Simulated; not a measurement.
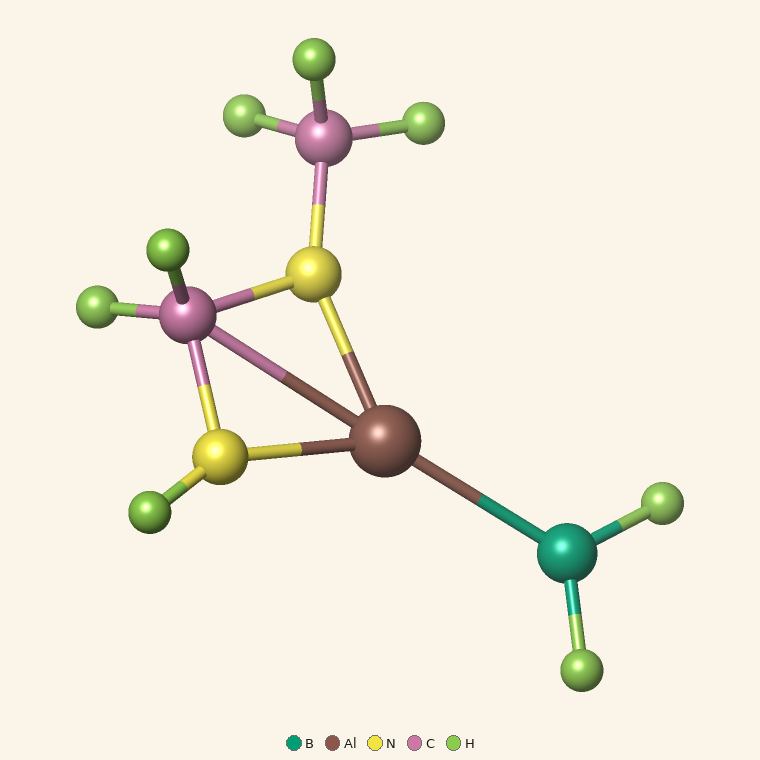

Ball-and-stick drawing of a structure.

The computed structure is the end point of a PBE0-D4/def2-TZVP optimisation.

Describe the molecule.

Formula C2H8AlBN2. This geometry has Cs symmetry. Coordination, clear cases only: 1 B trigonal planar; 1 C tetrahedral.

More results for the same structure follow; atom numbers are the same in all pictures, views and colours differ.

Electronic properties

Level of theory: RKS PBE-D4/def2-TZVPP.

Predict the main results.

- dipole moment: 0.66 D
- HOMO energy (Kohn–Sham orbital): −4.79 eV
- LUMO energy (Kohn–Sham orbital): −3.53 eV
- HOMO–LUMO gap: 1.25 eV
- dispersion correction: −28.1 kJ/mol

Vibrations

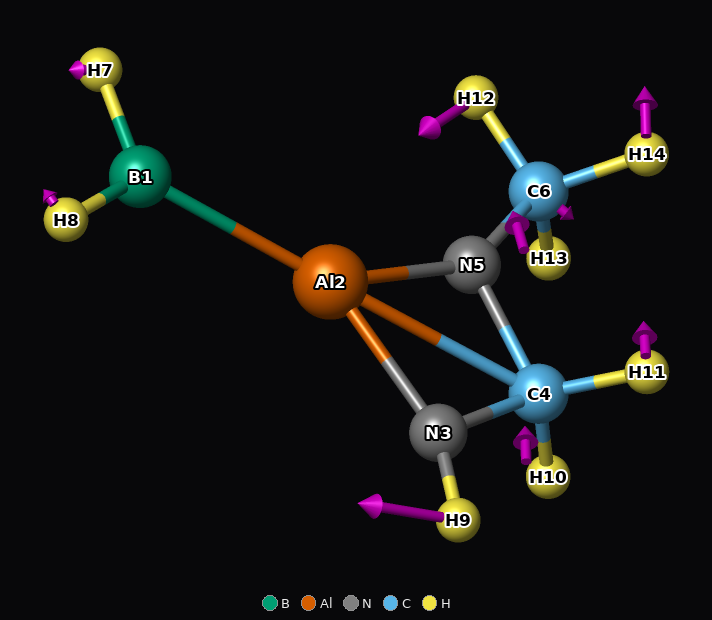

The arrows show one normal mode. Harmonic vibrations computed with RKS PBE0-D4/def2-TZVP at a stationary point of the same level.

What kind of motion is it?

Mostly angle bending.

At what wavenumber does it lie?

1146 cm⁻¹; it is mode 19 of 36 counted from the lowest.

Charges

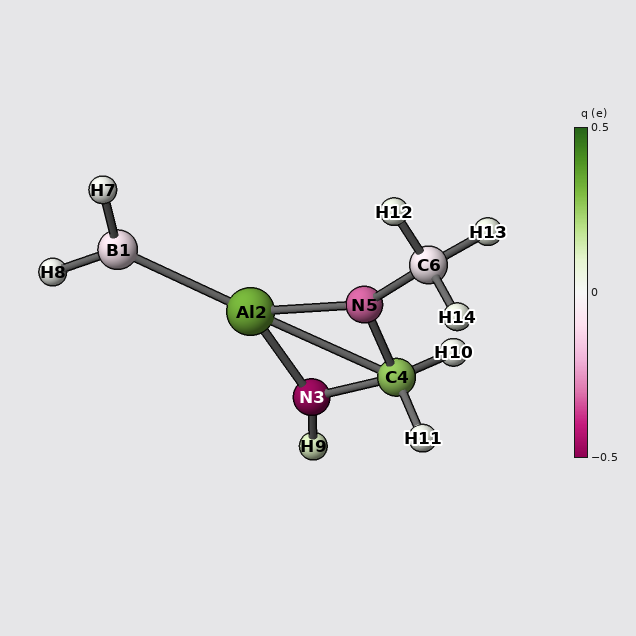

Atoms are coloured by their Mulliken charges. Level of theory: RKS r2SCAN-D4/def2-TZVPP.

List the Mulliken charges.

```json
{"atom": "B1", "value (e)": "−0.07"}
{"atom": "Al2", "value (e)": "0.31"}
{"atom": "N3", "value (e)": "−0.46"}
{"atom": "C4", "value (e)": "0.26"}
{"atom": "N5", "value (e)": "−0.32"}
{"atom": "C6", "value (e)": "−0.05"}
{"atom": "H7", "value (e)": "0.02"}
{"atom": "H8", "value (e)": "0.02"}
{"atom": "H9", "value (e)": "0.12"}
{"atom": "H10", "value (e)": "0.03"}
{"atom": "H11", "value (e)": "0.03"}
{"atom": "H12", "value (e)": "0.04"}
{"atom": "H13", "value (e)": "0.04"}
{"atom": "H14", "value (e)": "0.04"}
```

Mulliken values depend strongly on the basis set and can even reverse the polarity of a bond.

Wall times with 14 atoms in the input: PBE-D4/def2-TZVPP single point, 4.1 s; r2SCAN-D4/def2-TZVPP single point, 6.5 s; PBE0-D4/def2-TZVP relaxation, 77 s; PBE0-D4/def2-TZVP vibrational analysis, 3.9 min. They ran on 4 threads of Arm Neoverse V2. Launch command: `dft run in.yaml --threads 4 --pin off --events-out ev --progress --plain --max-ram 10444MiB`. The times give a sense of scale, and aren't a controlled comparison. The hosts were shared, and the program was a development build.
